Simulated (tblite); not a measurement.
# Geometry relaxation, with input and output: GeNH2Br

The run: geometry relaxation of GeNH2Br, SMILES [NH2][Ge][Br]. Method and program: GFN2-xTB, R-SCC (tblite 0.8.0).

The geometry comes from this level: PBE0-D4/def2-TZVP.

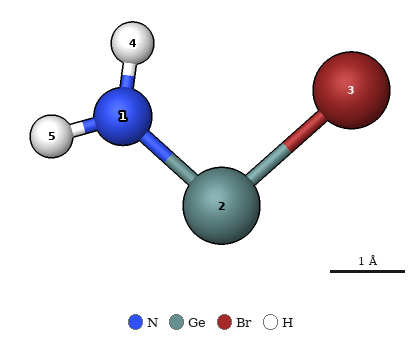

The starting structure (ball-and-stick view, seen on its broad side; atoms are numbered from 1 in the order of the input). Sticks mark near contacts.

The input (job.py):
```python
import json
import numpy as np
from tblite.interface import Calculator
from tblite.interface import symbols_to_numbers
from scipy.optimize import minimize

symbols = list(map(str, np.loadtxt("input.xyz", skiprows=2, usecols=0, dtype=str, ndmin=1)))
numbers = np.array(symbols_to_numbers(symbols))
positions = np.loadtxt("input.xyz", skiprows=2, usecols=(1, 2, 3), ndmin=2) / 0.529177210903

calculator = Calculator("GFN2-xTB", numbers, positions, charge=0, uhf=0)
calculator.set("verbosity", 0)
calculator.set("accuracy", 0.01)
last, frames, energies, grads = [None], [], [], []

def fun(x):
    calculator.update(x.reshape(-1, 3))
    last[0] = calculator.singlepoint(last[0])
    return float(last[0].get('energy')), last[0].get('gradient').ravel()

def show(x):
    e, g = fun(x)
    frames.append(x.reshape(-1, 3).tolist())
    energies.append(e)
    grads.append(g.reshape(-1, 3).tolist())
    print(f"{len(energies) - 1:4d} {e:16.9f} {np.abs(g).max():12.3e} {np.linalg.norm(g):12.3e}")

print("step      energy/Eh       max grad     grad norm")
show(positions.ravel())
opt = minimize(fun, positions.ravel(), jac=True, method="BFGS", callback=show, options={"gtol": 3e-05, "maxiter": 500})
print("converged:", opt.success, "-", opt.message)
fun(opt.x)
result = last[0]
final = opt.x.reshape(-1, 3)
print("final geometry (angstrom)")
for s, p in zip(symbols, final * 0.529177210903):
    print(f"{s:<2} {p[0]:12.6f} {p[1]:12.6f} {p[2]:12.6f}")
print(f"total energy: {result.get('energy') * 627.5095:.8f} kcal/mol")
eps = np.atleast_2d(result.get("orbital-energies")) * 27.211386
occ = np.atleast_2d(result.get("orbital-occupations"))
filled = occ.sum(axis=0) if eps.shape[0] == 1 else occ[0]
homo = np.nonzero(filled > 0.5)[0].max()
print("  MO   occupation   energy/eV")
for i in range(max(0, homo - 4), min(eps.shape[1], homo + 5)):
    print(f"{i + 1:4d} {filled[i]:10.4f} {eps[0, i]:12.4f}")
mu = result.get("dipole") * 2.541746
print(f"Dipole moment: {np.linalg.norm(mu):.4f} D, components " + " ".join(f"{c:.4f}" for c in mu))
q = result.get("charges")
print("Charges:", " ".join(f"{s}{i + 1}={c:+.4f}" for i, (s, c) in enumerate(zip(symbols, q))))
out = {k: np.asarray(result.get(k)).tolist() for k in ("energy", "gradient", "charges", "dipole", "orbital-energies", "orbital-occupations")}
out.update(symbols=symbols, positions=(positions * 0.529177210903).tolist(), final=final.tolist(), frames=frames, step_energies=energies, grads=grads, success=bool(opt.success))
json.dump(out, open("results.json", "w"))
```

File input.xyz:
```
5

N     -0.464300     0.338200    -0.424300
Ge    -0.367800    -1.144300     0.610500
Br     1.893900    -0.845800     1.259900
H      0.296200     0.984200    -0.573600
H     -1.308100     0.594000    -0.913900
```

Command:
```bash
python job.py
```

The program's output:
```
step      energy/Eh       max grad     grad norm
   0    -10.046863232    5.490e-03    1.054e-02
   1    -10.046960403    3.779e-03    8.394e-03
   2    -10.047116202    3.523e-03    6.440e-03
   3    -10.047242752    3.269e-03    5.330e-03
   4    -10.047261801    1.886e-03    2.949e-03
   5    -10.047269510    6.285e-04    1.179e-03
   6    -10.047271127    6.355e-04    1.084e-03
   7    -10.047273496    4.308e-04    9.460e-04
   8    -10.047275101    5.368e-04    9.233e-04
   9    -10.047276434    5.575e-04    9.697e-04
  10    -10.047278445    4.504e-04    1.010e-03
  11    -10.047280211    3.848e-04    8.143e-04
  12    -10.047280894    2.322e-04    4.631e-04
  13    -10.047281144    1.518e-04    3.248e-04
  14    -10.047281325    1.757e-04    3.666e-04
  15    -10.047281619    2.310e-04    4.672e-04
  16    -10.047282074    2.587e-04    5.611e-04
  17    -10.047282595    2.894e-04    5.596e-04
  18    -10.047282995    2.690e-04    4.638e-04
  19    -10.047283349    1.755e-04    3.669e-04
  20    -10.047283542    1.353e-04    2.755e-04
  21    -10.047283618    7.179e-05    1.350e-04
  22    -10.047283631    2.144e-05    3.581e-05
converged: True - Optimization terminated successfully.
final geometry (angstrom)
N     -0.452696     0.329079    -0.413850
Ge    -0.366357    -1.155616     0.618704
Br     1.883853    -0.851342     1.259833
H      0.274620     1.007122    -0.597102
H     -1.289520     0.597056    -0.908985
total energy: -6304.76592794 kcal/mol
  MO   occupation   energy/eV
   5     2.0000     -12.6216
   6     2.0000     -11.4236
   7     2.0000     -11.1502
   8     2.0000     -10.9296
   9     2.0000     -10.8480
  10     0.0000      -6.8783
  11     0.0000      -4.7879
  12     0.0000      -3.3521
  13     0.0000       0.5909
Dipole moment: 6.6775 D, components -6.2730 -0.1076 -2.2862
Charges: N1=-0.4003 Ge2=+0.3317 Br3=-0.2661 H4=+0.1816 H5=+0.1531
```

Trajectory as extended XYZ (Å, eV, eV/Å), 19 of the 23 frames kept, from step=0 to step=22:
```
5
Properties=species:S:1:pos:R:3:forces:R:3 step=0 energy=-273.38908
N    -0.4643    0.3382   -0.4243    0.0366  -0.2823   0.2038
Ge   -0.3678   -1.1443    0.6105    0.0416  -0.0712   0.0637
Br    1.8939   -0.8458    1.2599   -0.1046   0.0078  -0.0446
H     0.2962    0.9842   -0.5736   -0.1504   0.1810  -0.1784
H    -1.3081    0.5940   -0.9139    0.1767   0.1647  -0.0445
5
Properties=species:S:1:pos:R:3:forces:R:3 step=1 energy=-273.39172
N    -0.4639    0.3353   -0.4222    0.0544  -0.1404   0.1149
Ge   -0.3674   -1.1450    0.6112    0.0292  -0.1041   0.0811
Br    1.8928   -0.8457    1.2594   -0.0886   0.0089  -0.0393
H     0.2947    0.9861   -0.5754   -0.1894   0.1101  -0.1453
H    -1.3063    0.5957   -0.9144    0.1943   0.1255  -0.0114
5
Properties=species:S:1:pos:R:3:forces:R:3 step=2 energy=-273.39596
N    -0.4625    0.3305   -0.4185    0.0532   0.0324  -0.0020
Ge   -0.3665   -1.1477    0.6133    0.0044  -0.1296   0.0890
Br    1.8903   -0.8455    1.2583   -0.0540   0.0092  -0.0265
H     0.2897    0.9895   -0.5796   -0.1812   0.0314  -0.0892
H    -1.3010    0.5994   -0.9149    0.1775   0.0566   0.0286
5
Properties=species:S:1:pos:R:3:forces:R:3 step=4 energy=-273.39992
N    -0.4591    0.3248   -0.4133    0.0287   0.0970  -0.0547
Ge   -0.3654   -1.1555    0.6190   -0.0318  -0.0669   0.0332
Br    1.8852   -0.8448    1.2560    0.0060   0.0044  -0.0007
H     0.2777    0.9958   -0.5884   -0.0247  -0.0019  -0.0080
H    -1.2886    0.6061   -0.9147    0.0218  -0.0326   0.0302
5
Properties=species:S:1:pos:R:3:forces:R:3 step=5 energy=-273.40013
N    -0.4584    0.3258   -0.4137    0.0163   0.0066   0.0015
Ge   -0.3659   -1.1571    0.6199   -0.0225  -0.0181   0.0038
Br    1.8850   -0.8447    1.2558    0.0013   0.0007   0.0000
H     0.2767    0.9964   -0.5891    0.0217   0.0323  -0.0135
H    -1.2876    0.6060   -0.9143   -0.0168  -0.0216   0.0082
5
Properties=species:S:1:pos:R:3:forces:R:3 step=6 energy=-273.40017
N    -0.4581    0.3261   -0.4138    0.0139  -0.0093   0.0114
Ge   -0.3662   -1.1576    0.6200   -0.0160  -0.0034  -0.0036
Br    1.8850   -0.8447    1.2558   -0.0029  -0.0010  -0.0004
H     0.2769    0.9968   -0.5893    0.0217   0.0327  -0.0138
H    -1.2876    0.6057   -0.9141   -0.0167  -0.0189   0.0065
5
Properties=species:S:1:pos:R:3:forces:R:3 step=7 energy=-273.40024
N    -0.4574    0.3265   -0.4139    0.0112  -0.0173   0.0158
Ge   -0.3670   -1.1583    0.6202   -0.0039   0.0164  -0.0124
Br    1.8849   -0.8447    1.2558   -0.0101  -0.0041  -0.0010
H     0.2773    0.9978   -0.5898    0.0100   0.0221  -0.0111
H    -1.2879    0.6049   -0.9137   -0.0073  -0.0171   0.0088
5
Properties=species:S:1:pos:R:3:forces:R:3 step=9 energy=-273.40032
N    -0.4559    0.3269   -0.4135    0.0075  -0.0003   0.0029
Ge   -0.3681   -1.1588    0.6201    0.0121   0.0287  -0.0147
Br    1.8843   -0.8449    1.2557   -0.0159  -0.0084  -0.0004
H     0.2779    1.0000   -0.5911   -0.0157  -0.0040  -0.0032
H    -1.2882    0.6031   -0.9125    0.0121  -0.0161   0.0154
5
Properties=species:S:1:pos:R:3:forces:R:3 step=10 energy=-273.40037
N    -0.4547    0.3270   -0.4132    0.0043   0.0135  -0.0075
Ge   -0.3686   -1.1584    0.6197    0.0163   0.0221  -0.0087
Br    1.8836   -0.8452    1.2556   -0.0134  -0.0097   0.0015
H     0.2779    1.0014   -0.5920   -0.0232  -0.0132   0.0002
H    -1.2882    0.6015   -0.9114    0.0159  -0.0127   0.0145
5
Properties=species:S:1:pos:R:3:forces:R:3 step=11 energy=-273.40042
N    -0.4535    0.3273   -0.4129    0.0002   0.0193  -0.0129
Ge   -0.3689   -1.1577    0.6191    0.0156   0.0086   0.0001
Br    1.8826   -0.8456    1.2555   -0.0063  -0.0099   0.0043
H     0.2777    1.0028   -0.5930   -0.0198  -0.0122   0.0008
H    -1.2880    0.5996   -0.9101    0.0103  -0.0059   0.0078
5
Properties=species:S:1:pos:R:3:forces:R:3 step=12 energy=-273.40044
N    -0.4531    0.3275   -0.4129   -0.0018   0.0119  -0.0087
Ge   -0.3688   -1.1572    0.6189    0.0109   0.0004   0.0038
Br    1.8821   -0.8459    1.2555   -0.0004  -0.0089   0.0058
H     0.2774    1.0031   -0.5934   -0.0094  -0.0027  -0.0017
H    -1.2878    0.5989   -0.9096    0.0007  -0.0009   0.0008
5
Properties=species:S:1:pos:R:3:forces:R:3 step=13 energy=-273.40045
N    -0.4531    0.3276   -0.4130   -0.0024   0.0032  -0.0030
Ge   -0.3685   -1.1570    0.6188    0.0066  -0.0018   0.0037
Br    1.8820   -0.8461    1.2556    0.0030  -0.0078   0.0064
H     0.2772    1.0031   -0.5934   -0.0018   0.0050  -0.0040
H    -1.2878    0.5988   -0.9095   -0.0054   0.0014  -0.0030
5
Properties=species:S:1:pos:R:3:forces:R:3 step=15 energy=-273.40046
N    -0.4532    0.3279   -0.4132   -0.0021  -0.0089   0.0052
Ge   -0.3678   -1.1568    0.6189   -0.0016  -0.0004  -0.0003
Br    1.8820   -0.8468    1.2561    0.0082  -0.0055   0.0068
H     0.2768    1.0033   -0.5937    0.0046   0.0119  -0.0063
H    -1.2880    0.5987   -0.9095   -0.0091   0.0029  -0.0054
5
Properties=species:S:1:pos:R:3:forces:R:3 step=16 energy=-273.40047
N    -0.4532    0.3282   -0.4134   -0.0014  -0.0133   0.0084
Ge   -0.3672   -1.1566    0.6190   -0.0078   0.0017  -0.0040
Br    1.8821   -0.8477    1.2568    0.0120  -0.0034   0.0068
H     0.2765    1.0039   -0.5942    0.0047   0.0122  -0.0064
H    -1.2884    0.5985   -0.9095   -0.0075   0.0029  -0.0048
5
Properties=species:S:1:pos:R:3:forces:R:3 step=17 energy=-273.40049
N    -0.4530    0.3286   -0.4137   -0.0005  -0.0125   0.0083
Ge   -0.3665   -1.1563    0.6191   -0.0131   0.0039  -0.0076
Br    1.8824   -0.8490    1.2577    0.0149  -0.0011   0.0063
H     0.2760    1.0050   -0.5952    0.0009   0.0077  -0.0049
H    -1.2889    0.5980   -0.9094   -0.0022   0.0019  -0.0022
5
Properties=species:S:1:pos:R:3:forces:R:3 step=18 energy=-273.40050
N    -0.4529    0.3289   -0.4138    0.0002  -0.0064   0.0044
Ge   -0.3662   -1.1561    0.6191   -0.0131   0.0045  -0.0080
Br    1.8827   -0.8500    1.2585    0.0138   0.0001   0.0051
H     0.2756    1.0060   -0.5960   -0.0042   0.0013  -0.0024
H    -1.2893    0.5976   -0.9092    0.0032   0.0005   0.0008
5
Properties=species:S:1:pos:R:3:forces:R:3 step=20 energy=-273.40051
N    -0.4526    0.3291   -0.4138    0.0005   0.0053  -0.0034
Ge   -0.3663   -1.1557    0.6188   -0.0030   0.0015  -0.0022
Br    1.8836   -0.8513    1.2597    0.0036   0.0001   0.0012
H     0.2748    1.0072   -0.5971   -0.0070  -0.0059   0.0013
H    -1.2896    0.5970   -0.9090    0.0059  -0.0011   0.0030
5
Properties=species:S:1:pos:R:3:forces:R:3 step=21 energy=-273.40051
N    -0.4526    0.3291   -0.4138    0.0002   0.0037  -0.0024
Ge   -0.3664   -1.1556    0.6187    0.0002   0.0001   0.0000
Br    1.8838   -0.8514    1.2598    0.0002  -0.0001   0.0002
H     0.2747    1.0072   -0.5971   -0.0031  -0.0031   0.0009
H    -1.2896    0.5970   -0.9090    0.0025  -0.0006   0.0014
5
Properties=species:S:1:pos:R:3:forces:R:3 step=22 energy=-273.40052
N    -0.4527    0.3291   -0.4138    0.0000   0.0011  -0.0007
Ge   -0.3664   -1.1556    0.6187    0.0005  -0.0001   0.0003
Br    1.8839   -0.8513    1.2598   -0.0003  -0.0001   0.0000
H     0.2746    1.0071   -0.5971   -0.0006  -0.0007   0.0002
H    -1.2895    0.5971   -0.9090    0.0005  -0.0002   0.0003
```

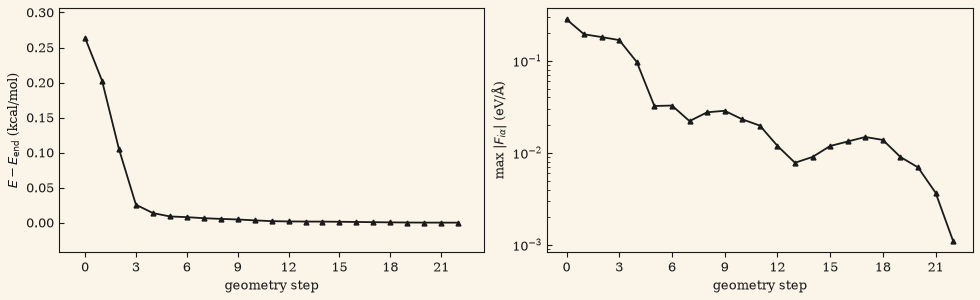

Progress of the relaxation, step by step (steps are counted from 0).

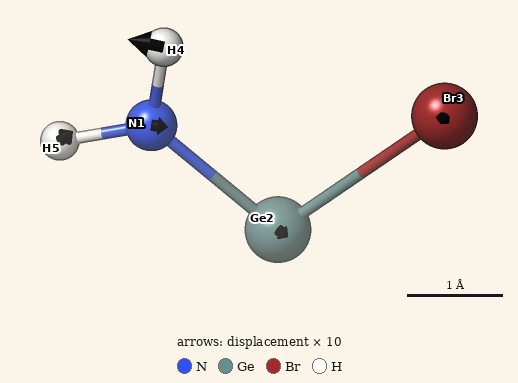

The starting structure with the displacements as black arrows, magnified 10 times (ball-and-stick view, seen at a tilt). The two geometries are laid on each other by the best rigid fit. Over 22 geometry steps the energy falls by 0.26 kcal/mol. Largest force component: 0.28 eV/Å at the start, 0.0011 eV/Å at the end. H4 moves most after the best rigid fit: 0.039 Å. Largest moves by element: H 0.039 Å, N 0.018 Å, Ge 0.014 Å, Br 0.011 Å. Among the contacts that change: Ge2–Br3 2.372 → 2.359 Å. Among the angles that change: H4–N1–H5 113.4° → 109.2°, Ge2–N1–H4 124.7° → 128.2°. (Atoms are counted from 1 in the order of the input.)

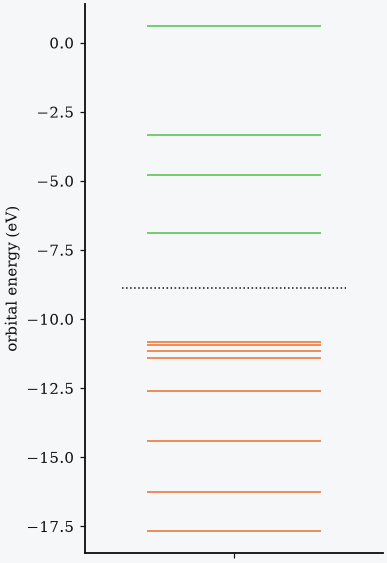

Orbital energies near the frontier; the dotted line parts filled from empty levels, and levels within 0.02 eV of each other stand side by side. Highest filled −10.85 eV, lowest empty −6.88 eV, 3.97 eV apart.

Key numbers:

| quantity | value |
| --- | --- |
| outcome | converged |
| total energy | −10.047284 hartree |
| basis functions | 24 |
| largest force | 0.001 eV/Å |
| HOMO | −10.85 eV |
| LUMO | −6.88 eV |
| dipole moment | 6.68 D |
| hardware | 1 thread of Intel Xeon @ 2.70GHz, 189 GiB of memory available, shared host |
| wall time | 0.77 s |
| peak memory | 0.081 GiB |
